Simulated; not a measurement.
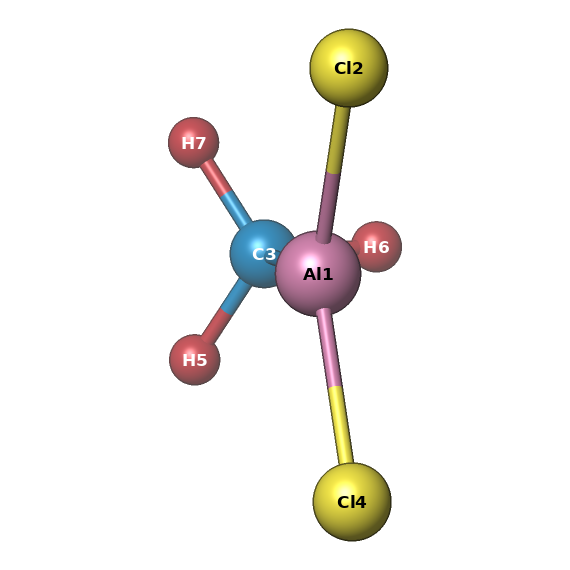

C3 lies behind Al1. The molecule seen a little off the Al1–C3 bond, Al1 in front. Depth is shown by fading: the farther an atom, the more it takes the colour of the background. The computed structure is the end point of a PBE0-D4/def2-TZVP optimisation.

### What is the torsion angle Cl2–Al1–C3–H5? The sign is positive where the front bond must turn clockwise to cover the back bond.

−151°, antiperiplanar (anti).

The PBE0-D4/def2-TZVP relaxation behind this (7 atoms in its input) needed 6.5 s (wall time) on 8 threads of Intel Xeon Platinum 8488C. The host was shared, so the time is rough. The program was a development build.
